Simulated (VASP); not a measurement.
# Band structure of 2H-WSe₂ bilayer

2H-WSe₂ bilayer, with a = 3.279 Å in the plane. The bands below were taken from a PBE calculation by VASP (a plane-wave cutoff of 350 eV and 12 × 12 × 1 k-points). Dots are the computed points. Zero is the top of the valence band.

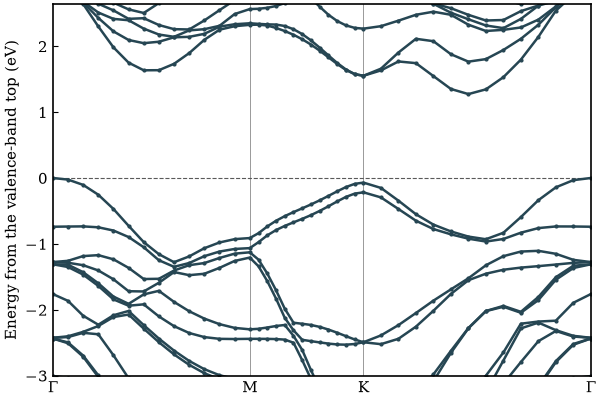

On the lines shown, the highest filled state is at Γ, the lowest empty one between K and Γ (about 46 % of the way from K). The gap between them is 1.27 eV and indirect; the smallest vertical gap is 1.62 eV, at K. Gaps from PBE tend to fall short of measured ones, often by a third or more. Spin–orbit coupling is left out.

```
point  highest filled (eV)  lowest empty (eV)  difference (eV)
    Γ                 0.00               2.84             2.84
    M                −0.91               2.32             3.24
    K                −0.07               1.55             1.62
```

Some of these levels lie outside the frame of the plot.

The run (VASP, SCF and bands, PBE+D3(BJ), WSe2, 6 atoms, k-mesh 12×12×1, cutoff 350 eV) took 17 s on 4 MPI ranks of Intel Xeon 6975P-C (Granite Rapids), shared host.
